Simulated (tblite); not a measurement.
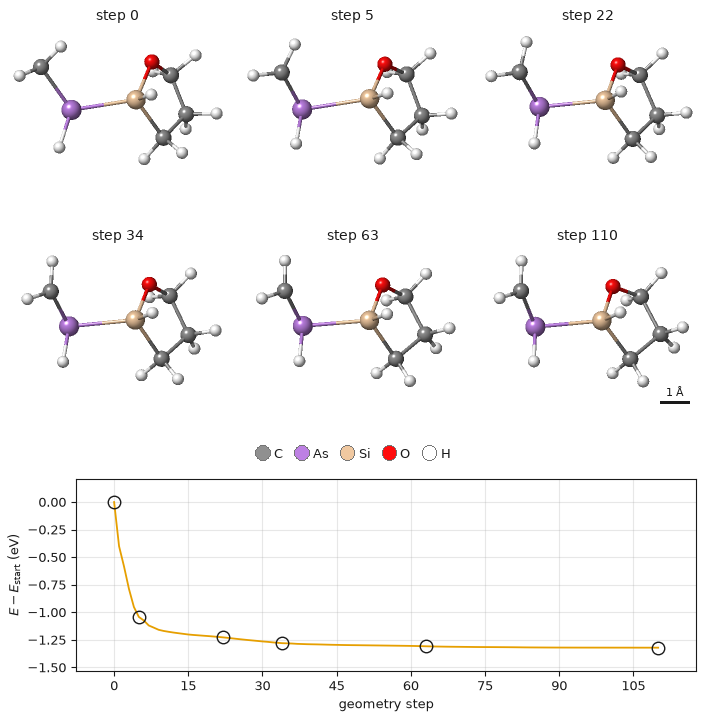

Frames of a relaxation of C4H10AsOSi (multiplicity 2), marked on the history of the run. The picture is a ball-and-stick view, seen from a free direction.

Level of theory: tblite, GFN2-xTB geometry optimisation, gas phase. 

> What happens along the run?

The largest move after the best rigid fit is that of an H atom, 0.71 Å. Largest moves by element: H 0.71 Å, C 0.60 Å, O 0.43 Å, As 0.27 Å, Si 0.19 Å. Some distances before and after: As–C 1.965 → 1.864 Å, O–Si 1.704 → 1.636 Å, As–H 1.571 → 1.504 Å, C–C 1.464 → 1.527 Å. Among the angles between lasting bonds that change: Si–As–H 112.4° → 94.9°, C–As–Si 113.8° → 100.4°, C–As–H 108.3° → 96.3°. The energy falls by 1.320 eV in 110 geometry steps. From step 0 to 5: a C atom moves most (0.37 Å), energy −1.042 eV. From step 5 to 22: an H atom moves most (0.22 Å), energy −0.185 eV. From step 22 to 34: an H atom moves most (0.32 Å), energy −0.053 eV. From step 34 to 63: an H atom moves most (0.25 Å), energy −0.028 eV. From step 63 to 110: the O atom moves most (0.25 Å), energy −0.013 eV.

Time and hardware: the GFN2-xTB geometry optimisation behind this (17 atoms in its input) took 0.7 s of wall time on one thread of Arm Neoverse V2, with a peak memory of 0.18 GiB. The host was shared, so the time is rough.
